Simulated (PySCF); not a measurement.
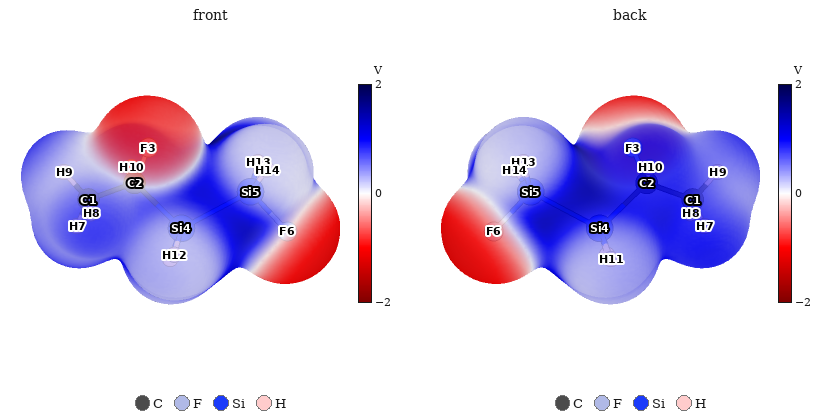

C₂H₈F₂Si₂. The electrostatic potential painted on the density surface at 0.002 e/bohr³, seen from the front and from behind; red is negative and blue positive.

Geometry: GFN2-xTB.

These are results of PBE0/pcSseg-1, SCF density, gas phase, non-relativistic (PySCF 2.14.0), not measurements.

The calculation's input:

```
{"job": {"kind": "nmr", "xc": "PBE0", "basis": "pcSseg-1"}, "charge": 0, "multiplicity": 1}
C     -2.291525    -0.276422     0.010507
C     -0.933175     0.173114    -0.489557
F     -0.825204     1.557806    -0.311661
Si     0.558840    -0.638930     0.419199
Si     2.437683     0.620789    -0.033916
F      3.678918    -0.249663     0.530109
H     -2.400696    -1.343703    -0.158832
H     -2.383888    -0.078531     1.075482
H     -3.091145     0.249324    -0.508903
H     -0.874148     0.031192    -1.575534
H      0.568691    -2.034961    -0.049875
H      0.189275    -0.695382     1.842447
H      2.783347     0.795888    -1.442954
H      2.582350     1.889006     0.671320
```

Run with:

```sh
OMP_NUM_THREADS=1 python probes_run.py task.json out
```

Where is the surface potential most negative and most positive?

Answer. The most negative region (about −1.2 V, or −28 kcal/mol for a unit charge) lies over F6, the most positive (about +1.6 V, or +37 kcal/mol for a unit charge) over Si5.

What dipole moment does the calculation give?

Answer. Its dipole moment is 2.23 D.

The PBE0/pcSseg-1 NMR shielding run behind this (14 atoms in its input) took 22 s (wall time) on one thread of Arm Neoverse V2, with a peak memory of 0.72 GiB. The host was shared, so the time is rough.
